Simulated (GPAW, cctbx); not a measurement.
# Structure factors of MnBr₂ by PBE, LDA and r²SCAN

MnBr₂ (space group P3̄m1, No. 164), with a = 3.899 Å and c = 7.205 Å. The same cell was run with PBE, LDA and r²SCAN in GPAW, and the bars show how far three structure factors of the conventional cell lie from those by PBE. The cell and the atoms were relaxed with PBE first. The run is spin-polarised and started ferromagnetic. Core electrons are frozen as in free atoms, for r²SCAN as in those by PBE.

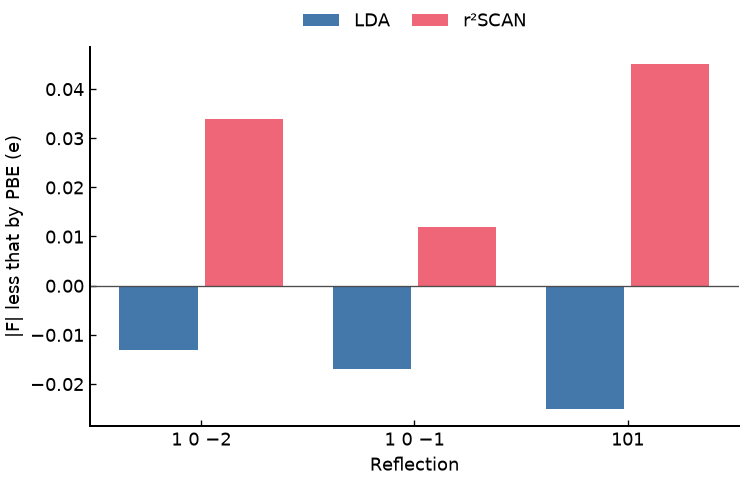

| functional | F(1 0 −2) (e) | F(1 0 −1) (e) | F(101) (e) |
| --- | --- | --- | --- |
| PBE | 66.740 | 62.153 | 36.752 |
| LDA | 66.727 | 62.136 | 36.727 |
| r²SCAN | 66.774 | 62.165 | 36.797 |

The largest difference is 0.045 e, by r²SCAN on 101. For comparison, bonding itself changes |F| of 101 by 0.125 e with PBE, so the functional matters on that scale. The run says nothing on whether this crystal structure is the stable one.

Unless a measurement is named, the values are calculated.

Run times and hardware (MnBr2), all on 1 thread of Intel Xeon at 2.80GHz (Skylake/Cascade Lake), shared host:

| program | run | level | atoms | k-mesh | cutoff | runs | wall time |
| --- | --- | --- | --- | --- | --- | --- | --- |
| GPAW | SCF and density | PBE, spin-polarised | 3 | 6×6×3 | 450 eV | 1 | 39 s |
| cctbx | structure factors | – | – | – | – | 3 | 0.49 to 0.59 s each |
| GPAW | SCF and density | LDA, spin-polarised | 3 | 6×6×3 | 450 eV | 1 | 33 s |
| GPAW | SCF and density | r2SCAN, spin-polarised | 3 | 6×6×3 | 450 eV | 1 | 2.5 min |

Each time is that of one step. Some steps read the files of earlier runs, which need not all be listed here.
